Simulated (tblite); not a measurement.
# Geometry relaxation of CH3ClNOSbSi (part 1 of 3)

The run: geometry relaxation of CH3ClNOSbSi. Method and program: GFN2-xTB, R-SCC (tblite 0.8.0).

The geometry: force field.

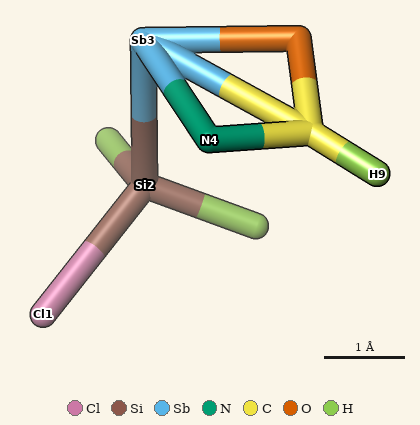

Fig. 1: The structure as given in the input (stick view, seen at a tilt; atoms are numbered from 1 in the order of the input). Sticks mark near contacts.

Results in brief

```csv
quantity,value
outcome,converged
total energy,−19.215076 hartree
basis functions,42
largest force,0.004 eV/Å
HOMO,−10.41 eV
LUMO,−7.62 eV
dipole moment,1.48 D
hardware,"1 thread of Intel Xeon @ 2.90GHz (Ice Lake), 64 GiB of memory available, shared host"
wall time,1.6 s
peak memory,0.083 GiB
```

The input (xtb_job.py)
```python
import json
import numpy as np
from tblite.interface import Calculator
from scipy.optimize import minimize

symbols = ["Cl", "Si", "Sb", "N", "C", "O", "H", "H", "H"]
numbers = np.array([17, 14, 51, 7, 6, 8, 1, 1, 1])
positions = np.array([  # bohr
    [-1.135158, -4.154185, 3.620904],
    [-2.493683, -1.409358, 0.958658],
    [-0.279113, 2.735379, 1.657101],
    [3.275651, 1.230590, 0.795008],
    [2.936634, 1.268006, -1.744028],
    [0.777433, 2.993704, -1.854577],
    [-5.172747, -1.020263, 1.261581],
    [-1.875175, -2.288269, -1.619684],
    [4.133209, 0.557280, -3.107466],
])

calc = Calculator("GFN2-xTB", numbers, positions, charge=0, uhf=0)
calc.set("verbosity", 0)
calc.set("accuracy", 0.1)
last, frames, energies, grads = [None], [], [], []

def fun(x):
    calc.update(x.reshape(-1, 3))
    last[0] = calc.singlepoint(last[0])
    return float(last[0].get('energy')), last[0].get('gradient').ravel()

def show(x):
    e, g = fun(x)
    frames.append(x.reshape(-1, 3).tolist())
    energies.append(e)
    grads.append(g.reshape(-1, 3).tolist())
    print(f"{len(energies) - 1:4d} {e:16.9f} {np.abs(g).max():12.3e} {np.linalg.norm(g):12.3e}")

print("step      energy/Eh       max grad     grad norm")
show(positions.ravel())
opt = minimize(fun, positions.ravel(), jac=True, method="BFGS", callback=show, options={"gtol": 0.0001, "maxiter": 500})
print("converged:", opt.success, "-", opt.message)
fun(opt.x)
wfn = last[0]
final = opt.x.reshape(-1, 3)
print("final geometry (angstrom)")
for s, p in zip(symbols, final * 0.529177210903):
    print(f"{s:<2} {p[0]:12.6f} {p[1]:12.6f} {p[2]:12.6f}")
print(f"Energy: {wfn.get('energy') * 27.211386:.8f} eV")
eps = np.atleast_2d(wfn.get("orbital-energies")) * 27.211386
occ = np.atleast_2d(wfn.get("orbital-occupations"))
filled = occ.sum(axis=0) if eps.shape[0] == 1 else occ[0]
homo = np.nonzero(filled > 0.5)[0].max()
print(f"HOMO {eps[0, homo]:.4f} eV")
if homo + 1 < eps.shape[1]:
    print(f"LUMO {eps[0, homo + 1]:.4f} eV, gap {eps[0, homo + 1] - eps[0, homo]:.4f} eV")
mu = wfn.get("dipole") * 2.541746
print(f"Dipole moment: {np.linalg.norm(mu):.4f} D, components " + " ".join(f"{c:.4f}" for c in mu))
q = wfn.get("charges")
print("Charges:", " ".join(f"{s}{i + 1}={c:+.4f}" for i, (s, c) in enumerate(zip(symbols, q))))
out = {k: np.asarray(wfn.get(k)).tolist() for k in ("energy", "gradient", "charges", "dipole", "orbital-energies", "orbital-occupations")}
out.update(symbols=symbols, positions=(positions * 0.529177210903).tolist(), final=final.tolist(), frames=frames, step_energies=energies, grads=grads, success=bool(opt.success))
json.dump(out, open("results.json", "w"))
```

Launch command:
```bash
python xtb_job.py
```

The program's output
```
step      energy/Eh       max grad     grad norm
   0    -19.157399554    1.434e-01    2.226e-01
   1    -19.188068514    5.113e-02    1.016e-01
   2    -19.200262173    2.958e-02    6.977e-02
   3    -19.207398848    3.027e-02    5.085e-02
   4    -19.209699077    1.219e-02    2.847e-02
   5    -19.210565405    8.394e-03    1.771e-02
   6    -19.210926083    6.712e-03    1.591e-02
   7    -19.211424789    6.199e-03    1.381e-02
   8    -19.211715875    5.359e-03    1.331e-02
   9    -19.212009420    5.562e-03    1.226e-02
  10    -19.212237191    3.844e-03    9.967e-03
  11    -19.212365975    3.287e-03    7.030e-03
  12    -19.212428125    2.231e-03    4.450e-03
  13    -19.212453415    1.830e-03    3.299e-03
  14    -19.212470876    1.585e-03    3.253e-03
  15    -19.212493839    1.756e-03    4.003e-03
  16    -19.212529178    2.255e-03    5.087e-03
  17    -19.212577212    2.737e-03    5.538e-03
  18    -19.212622458    2.425e-03    4.647e-03
  19    -19.212652303    1.305e-03    3.416e-03
  20    -19.212670311    1.148e-03    2.921e-03
  21    -19.212684780    1.184e-03    2.892e-03
  22    -19.212700633    1.572e-03    3.081e-03
  23    -19.212720111    1.479e-03    3.442e-03
  24    -19.212744267    1.535e-03    3.810e-03
  25    -19.212771165    1.666e-03    3.953e-03
  26    -19.212798259    1.733e-03    3.934e-03
  27    -19.212827161    1.879e-03    4.026e-03
  28    -19.212858955    1.408e-03    4.280e-03
  29    -19.212891565    1.974e-03    4.359e-03
  30    -19.212922864    1.977e-03    4.038e-03
  31    -19.212950183    1.411e-03    3.616e-03
  32    -19.212973532    1.273e-03    3.476e-03
  33    -19.212995472    1.293e-03    3.445e-03
  34    -19.213016001    1.225e-03    3.245e-03
  35    -19.213033875    1.069e-03    2.982e-03
  36    -19.213049969    1.001e-03    2.917e-03
  37    -19.213066077    1.308e-03    3.088e-03
  38    -19.213084558    1.492e-03    3.366e-03
  39    -19.213107499    1.380e-03    3.604e-03
  40    -19.213133289    1.573e-03    3.577e-03
  41    -19.213155504    1.355e-03    3.148e-03
  42    -19.213170802    1.128e-03    2.600e-03
  43    -19.213182228    1.145e-03    2.209e-03
  44    -19.213191548    8.344e-04    2.137e-03
  45    -19.213200266    1.175e-03    2.298e-03
  46    -19.213211239    1.230e-03    2.585e-03
  47    -19.213227064    1.456e-03    2.942e-03
  48    -19.213248042    1.598e-03    3.250e-03
  49    -19.213272309    1.342e-03    3.518e-03
  50    -19.213299952    1.424e-03    3.676e-03
  51    -19.213330794    1.388e-03    3.629e-03
  52    -19.213361962    1.260e-03    3.426e-03
  53    -19.213388281    1.195e-03    2.800e-03
  54    -19.213406172    2.461e-03    4.014e-03
  55    -19.213419983    1.244e-03    3.293e-03
  56    -19.213437180    1.141e-03    2.888e-03
  57    -19.213462156    9.450e-04    2.821e-03
  58    -19.213487894    1.216e-03    3.141e-03
  59    -19.213531540    1.668e-03    3.663e-03
  60    -19.213606506    2.394e-03    4.514e-03
  61    -19.213717964    2.855e-03    6.295e-03
  62    -19.213814163    3.126e-03    7.825e-03
  63    -19.213896572    2.598e-03    5.485e-03
  64    -19.213960655    2.265e-03    5.432e-03
  65    -19.214000666    1.993e-03    3.845e-03
  66    -19.214023065    1.779e-03    3.384e-03
  67    -19.214056018    1.309e-03    3.498e-03
  68    -19.214085183    1.728e-03    3.623e-03
  69    -19.214113834    1.638e-03    3.470e-03
  70    -19.214147852    1.397e-03    3.390e-03
  71    -19.214176156    1.798e-03    3.705e-03
  72    -19.214192522    1.348e-03    3.349e-03
  73    -19.214218727    1.127e-03    3.105e-03
  74    -19.214260401    9.679e-04    2.967e-03
  75    -19.214317567    1.083e-03    3.154e-03
  76    -19.214358613    3.139e-03    7.116e-03
  77    -19.214402208    2.161e-03    4.538e-03
  78    -19.214448030    1.623e-03    3.997e-03
  79    -19.214509801    1.958e-03    3.982e-03
  80    -19.214564940    1.595e-03    4.287e-03
  81    -19.214645151    1.681e-03    4.776e-03
  82    -19.214731069    1.523e-03    4.459e-03
  83    -19.214792439    2.393e-03    5.240e-03
  84    -19.214847468    1.324e-03    3.500e-03
  85    -19.214887567    1.659e-03    2.939e-03
  86    -19.214900616    1.486e-03    2.627e-03
  87    -19.214918527    1.186e-03    2.511e-03
  88    -19.214931942    1.305e-03    2.759e-03
  89    -19.214948399    1.228e-03    2.182e-03
  90    -19.214965222    1.076e-03    2.161e-03
  91    -19.214978448    1.289e-03    2.402e-03
  92    -19.214991446    1.484e-03    2.812e-03
  93    -19.215009908    1.379e-03    2.794e-03
  94    -19.215033240    8.953e-04    2.068e-03
  95    -19.215050395    5.009e-04    9.662e-04
  96    -19.215055310    3.047e-04    7.884e-04
  97    -19.215056052    1.620e-04    4.063e-04
  98    -19.215056879    2.131e-04    4.698e-04
  99    -19.215057201    2.293e-04    4.385e-04
 100    -19.215057662    2.104e-04    4.173e-04
 101    -19.215058195    2.540e-04    4.879e-04
 102    -19.215059078    2.740e-04    5.369e-04
 103    -19.215060527    2.753e-04    6.186e-04
 104    -19.215062776    3.568e-04    7.217e-04
 105    -19.215065724    4.666e-04    9.356e-04
 106    -19.215069095    5.612e-04    1.105e-03
 107    -19.215072957    6.142e-04    1.099e-03
 108    -19.215074128    5.636e-04    9.353e-04
 109    -19.215075754    3.849e-04    5.973e-04
 110    -19.215076257    5.903e-05    1.180e-04
converged: True - Optimization terminated successfully.
final geometry (angstrom)
Cl    -1.916826    -1.652999     2.292796
Si    -1.117477    -0.944884     0.573585
Sb     0.577084     0.860834     1.312198
N      1.898257     0.236794    -0.172719
C      1.363169     1.035557    -1.006849
O      0.343228     1.752545    -0.600204
H     -2.212641    -0.398832    -0.231062
H     -0.545774    -2.080635    -0.153099
H      1.699380     1.145521    -2.031845
Energy: -522.86885704 eV
HOMO -10.4140 eV
LUMO -7.6171 eV, gap 2.7969 eV
Dipole moment: 1.4792 D, components -1.0497 0.3083 0.9955
Charges: Cl1=-0.2334 Si2=+0.4613 Sb3=+0.3842 N4=-0.3930 C5=+0.2357 O6=-0.4298 H7=-0.0281 H8=-0.0180 H9=+0.0211
```

Trajectory as extended XYZ (Å, eV, eV/Å), 51 of the 111 frames kept, from step=0 to step=110
```
9
Properties=species:S:1:pos:R:3:forces:R:3 step=0 energy=-521.29940
Cl   -0.6007   -2.1983    1.9161   -0.5895   1.0087  -0.9828
Si   -1.3196   -0.7458    0.5073    0.9185  -1.4177   0.3725
Sb   -0.1477    1.4475    0.8769    1.1142   0.7146   1.1038
N     1.7334    0.6512    0.4207    0.4781  -1.9562  -3.2092
C     1.5540    0.6710   -0.9229   -3.5427   4.1774   7.3748
O     0.4114    1.5842   -0.9814    1.6780  -2.1365  -3.8077
H    -2.7373   -0.5399    0.6676   -0.3959  -0.1191   0.0542
H    -0.9923   -1.2109   -0.8571   -0.1819  -0.0910   0.3038
H     2.1872    0.2949   -1.6444    0.5212  -0.1800  -1.2093
9
Properties=species:S:1:pos:R:3:forces:R:3 step=2 energy=-522.46575
Cl   -0.6151   -2.1738    1.8920   -0.3812   0.6256  -0.6297
Si   -1.2997   -0.7778    0.5174    0.2764  -0.5251   0.3109
Sb   -0.1223    1.4654    0.9035    0.6829   0.4097   0.5894
N     1.7480    0.6040    0.3942    0.0050  -0.9416   1.0544
C     1.4963    0.7526   -0.8284    0.5655   0.5852  -1.0158
O     0.4443    1.5367   -1.0660    0.1330  -0.8217  -1.5209
H    -2.7443   -0.5436    0.6686    0.0945  -0.1885   0.0048
H    -0.9966   -1.2138   -0.8502   -0.1059  -0.1397   0.1564
H     2.1779    0.3040   -1.6483   -1.2702   0.9962   1.0504
9
Properties=species:S:1:pos:R:3:forces:R:3 step=4 energy=-522.72254
Cl   -0.6325   -2.1455    1.8637   -0.0632   0.0151  -0.0298
Si   -1.2854   -0.8024    0.5296   -0.1410   0.4077  -0.1200
Sb   -0.0886    1.4842    0.9317    0.4147  -0.0081  -0.0421
N     1.7462    0.5600    0.4092   -0.5898   0.0575  -0.0023
C     1.5047    0.7919   -0.8192    0.6271  -0.4554  -0.3291
O     0.4547    1.4953   -1.1445   -0.1802  -0.2306   0.1178
H    -2.7416   -0.5523    0.6691    0.2648  -0.1894   0.0010
H    -1.0018   -1.2201   -0.8422   -0.0487  -0.1341   0.0859
H     2.1326    0.3428   -1.6146   -0.2837   0.5373   0.3185
9
Properties=species:S:1:pos:R:3:forces:R:3 step=7 energy=-522.76950
Cl   -0.6400   -2.1394    1.8570   -0.0806   0.1110  -0.0887
Si   -1.2875   -0.7774    0.5235    0.1835   0.1624  -0.0083
Sb   -0.0588    1.4874    0.9303   -0.0181   0.0965  -0.0116
N     1.7164    0.5517    0.4125    0.1473  -0.2295   0.1075
C     1.5164    0.7833   -0.8215   -0.2917   0.0048   0.1441
O     0.4494    1.4705   -1.1463   -0.1706  -0.0618   0.0221
H    -2.7275   -0.5659    0.6699   -0.0656  -0.0731   0.0297
H    -1.0059   -1.2309   -0.8355   -0.0231  -0.0998   0.0311
H     2.1259    0.3747   -1.6071    0.3188   0.0895  -0.2258
9
Properties=species:S:1:pos:R:3:forces:R:3 step=9 energy=-522.78541
Cl   -0.6481   -2.1308    1.8493   -0.0622   0.1527  -0.0915
Si   -1.2804   -0.7522    0.5185    0.1516  -0.0434   0.0432
Sb   -0.0427    1.4939    0.9280   -0.2303   0.1472   0.1268
N     1.7051    0.5365    0.4184    0.2860  -0.2075  -0.0843
C     1.5086    0.7762   -0.8166    0.0350  -0.1613  -0.0613
O     0.4376    1.4524   -1.1423   -0.1766   0.0446  -0.0181
H    -2.7218   -0.5781    0.6719   -0.1180  -0.0060   0.0269
H    -1.0095   -1.2427   -0.8299    0.0029  -0.0512   0.0078
H     2.1395    0.3986   -1.6146    0.1116   0.1247   0.0503
9
Properties=species:S:1:pos:R:3:forces:R:3 step=11 energy=-522.79511
Cl   -0.6556   -2.1191    1.8411    0.0029   0.0724   0.0091
Si   -1.2710   -0.7378    0.5167   -0.0832  -0.0649  -0.0044
Sb   -0.0410    1.5038    0.9317   -0.0988   0.0218   0.0887
N     1.7085    0.5189    0.4173    0.0507  -0.0176  -0.1690
C     1.5033    0.7667   -0.8155    0.0805  -0.0844  -0.1301
O     0.4252    1.4410   -1.1396    0.0421  -0.0373   0.0806
H    -2.7223   -0.5862    0.6742    0.0000   0.0210   0.0030
H    -1.0115   -1.2524   -0.8258    0.0206  -0.0087   0.0048
H     2.1528    0.4191   -1.6173   -0.0149   0.0977   0.1172
9
Properties=species:S:1:pos:R:3:forces:R:3 step=13 energy=-522.79749
Cl   -0.6567   -2.1144    1.8403    0.0205   0.0308   0.0479
Si   -1.2720   -0.7379    0.5163   -0.0941  -0.0228  -0.0265
Sb   -0.0452    1.5060    0.9354    0.0322  -0.0679   0.0217
N     1.7125    0.5147    0.4115   -0.0293   0.0013  -0.0225
C     1.5034    0.7626   -0.8190   -0.0142   0.0296  -0.0158
O     0.4241    1.4385   -1.1361    0.0283  -0.0267   0.0159
H    -2.7232   -0.5864    0.6748   -0.0016   0.0200  -0.0024
H    -1.0110   -1.2543   -0.8252    0.0176  -0.0049   0.0021
H     2.1566    0.4251   -1.6153    0.0406   0.0406  -0.0206
9
Properties=species:S:1:pos:R:3:forces:R:3 step=15 energy=-522.79859
Cl   -0.6562   -2.1100    1.8425    0.0116   0.0326   0.0410
Si   -1.2774   -0.7388    0.5145    0.0005  -0.0170  -0.0068
Sb   -0.0449    1.5031    0.9384    0.0466  -0.0903  -0.0023
N     1.7124    0.5124    0.4079    0.0041  -0.0305   0.0592
C     1.5034    0.7617   -0.8217   -0.0002   0.0404   0.0428
O     0.4242    1.4358   -1.1337   -0.0542   0.0338  -0.0600
H    -2.7239   -0.5857    0.6750   -0.0708   0.0210  -0.0001
H    -1.0098   -1.2558   -0.8246    0.0097  -0.0094  -0.0077
H     2.1607    0.4312   -1.6155    0.0528   0.0194  -0.0661
9
Properties=species:S:1:pos:R:3:forces:R:3 step=18 energy=-522.80209
Cl   -0.6536   -2.0890    1.8556   -0.0184   0.0140   0.0280
Si   -1.2956   -0.7445    0.5082    0.1247   0.0192   0.0457
Sb   -0.0376    1.4807    0.9493   -0.0095  -0.0641  -0.0596
N     1.7127    0.4990    0.4005    0.0541  -0.0348   0.0131
C     1.5055    0.7642   -0.8271    0.0588   0.0073   0.0215
O     0.4194    1.4289   -1.1339   -0.0268   0.0564  -0.0126
H    -2.7370   -0.5804    0.6754   -0.1113  -0.0008  -0.0150
H    -1.0047   -1.2631   -0.8238   -0.0267  -0.0286  -0.0231
H     2.1793    0.4580   -1.6215   -0.0449   0.0314   0.0021
9
Properties=species:S:1:pos:R:3:forces:R:3 step=20 energy=-522.80339
Cl   -0.6530   -2.0819    1.8621   -0.0222  -0.0041   0.0332
Si   -1.2977   -0.7471    0.5080    0.0039   0.0174   0.0198
Sb   -0.0358    1.4696    0.9503   -0.0124  -0.0099  -0.0472
N     1.7154    0.4940    0.3985    0.0264  -0.0091  -0.0355
C     1.5080    0.7669   -0.8277    0.0186   0.0135  -0.0122
O     0.4182    1.4296   -1.1345    0.0590   0.0067   0.0580
H    -2.7459   -0.5779    0.6746    0.0174  -0.0230  -0.0321
H    -1.0040   -1.2662   -0.8247   -0.0413  -0.0271   0.0059
H     2.1833    0.4669   -1.6238   -0.0495   0.0356   0.0100
9
Properties=species:S:1:pos:R:3:forces:R:3 step=22 energy=-522.80422
Cl   -0.6542   -2.0784    1.8674   -0.0256  -0.0027   0.0284
Si   -1.2976   -0.7469    0.5091   -0.0671  -0.0263  -0.0128
Sb   -0.0355    1.4632    0.9477    0.0106   0.0298   0.0015
N     1.7187    0.4904    0.3962    0.0074  -0.0050  -0.0063
C     1.5105    0.7686   -0.8283   -0.0032   0.0181   0.0023
O     0.4197    1.4311   -1.1316    0.0426   0.0172   0.0254
H    -2.7501   -0.5783    0.6724    0.0808  -0.0281  -0.0354
H    -1.0063   -1.2696   -0.8247   -0.0454  -0.0189   0.0358
H     2.1832    0.4737   -1.6254   -0.0002   0.0158  -0.0390
```
